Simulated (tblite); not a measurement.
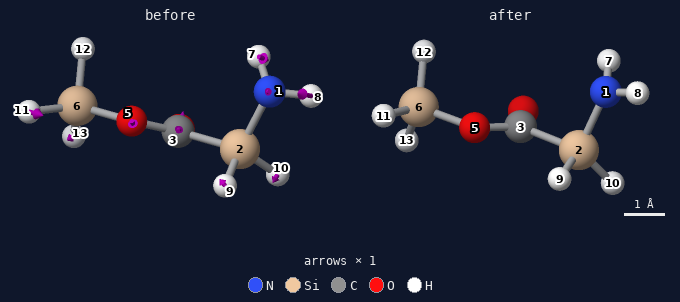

The structure of CH₇NO₂Si₂ before (left) and after (right) a relaxation, at one scale. The purple arrows give the displacements, at their true length.

Style: ball-and-stick. Shown at a tilt.

All numbers below come from GFN2-xTB geometry optimisation, gas phase in tblite 0.8.0. 

**Summarise the run.**

The atom that moves furthest after the best rigid fit is an H atom (0.68 Å). Largest moves by element: H 0.68 Å, O 0.48 Å, C 0.23 Å, N 0.19 Å, Si 0.06 Å. Among the contacts that change: C–O 1.400 → 1.331 Å, O–Si 1.730 → 1.662 Å, N–Si 1.777 → 1.720 Å, H–N 1.062 → 1.008 Å. Bond angles that change, for instance: Si–N–H 106.4° → 119.4°, O–Si–H 109.4° → 98.3°, N–Si–H 109.0° → 116.8°. Among other motions, groups turn about N–Si by about 30°, C–Si by about 25°, O–Si by about 20°. The energy falls by 59.9 kJ/mol in 82 geometry steps. Cost: 0.75 s on 1 thread of Arm Neoverse N1 (shared host).
